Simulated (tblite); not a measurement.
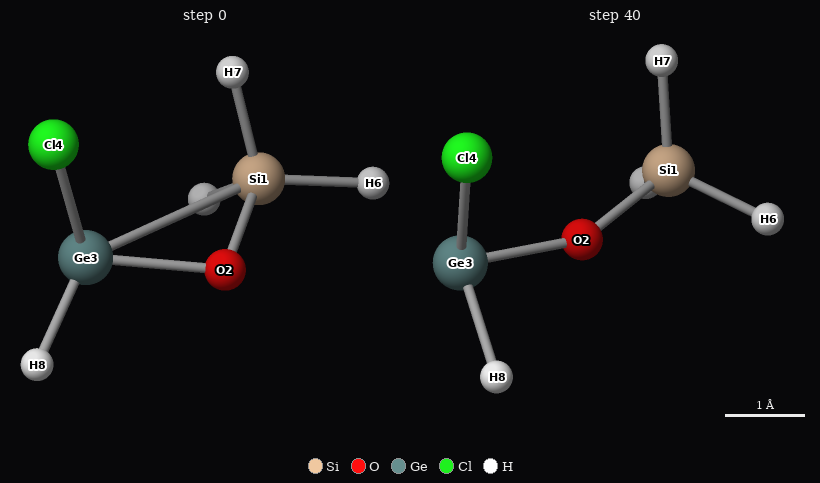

The structure of GeSiH4OCl (multiplicity 2) before (left) and after (right) a relaxation, at one scale.

The picture is a ball-and-stick view, seen from a free direction.

These are results of GFN2-xTB geometry optimisation, gas phase (tblite 0.8.0), not measurements. 

Summarise the run.

Answer. Over 40 geometry steps the energy falls by 0.738 eV. The O atom moves most after the best rigid fit: 0.93 Å. Largest moves by element: O 0.93 Å, H 0.74 Å, Ge 0.47 Å, Cl 0.27 Å, Si 0.17 Å. Near-neighbour distances that change, for instance: Ge–Si 2.785 → 3.321 Å, Ge–H 1.545 → 1.647 Å, O–Si 1.706 → 1.624 Å, Cl–Ge 2.181 → 2.159 Å. Among the angles between lasting bonds that change: Si–O–Ge 105.3° → 155.5°, O–Ge–H 110.2° → 94.2°, O–Si–H 109.5° → 103.0°. Among other motions, groups turn about Ge–O by about 35°, O–Si by about 30°.

Run time: the GFN2-xTB geometry optimisation behind this (8 atoms in its input) took 0.15 s (wall time) on one thread of Arm Neoverse V2, with a peak memory of 0.17 GiB. The host was shared with other jobs, which can slow a run.
